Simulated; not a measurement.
```xyz
8
charge 0, multiplicity 2
H    -0.6927   -0.1548    1.5213
S    -0.4652   -1.6715   -0.5013
C     0.4082   -0.3558   -1.3256
C    -0.6115    0.7535    2.0992
N    -0.5138    1.7305    2.6912
H     0.1977   -0.3571   -2.3957
H     1.4768   -0.5669   -1.2005
H     0.2005    0.6220   -0.8888
```

What structure does this define?

The species is C2H4NS. Judged by distances it falls into 2 fragments: CHN, CH3S. This geometry has C1 symmetry. It is an open-shell species. Coordination: 1 C tetrahedral; 1 C linear.

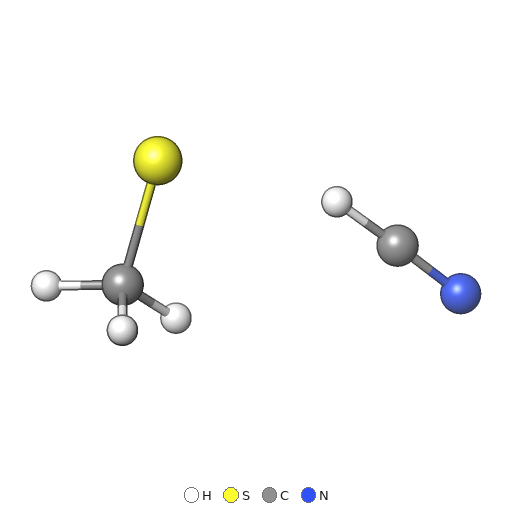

Figure made from data computed with an electronic-structure code.

Cost: the PBE0-D4/def2-TZVPP run behind this (8 atoms in its input) took 7.5 s (wall time) on 4 threads (processor not recorded). The program was a development build.
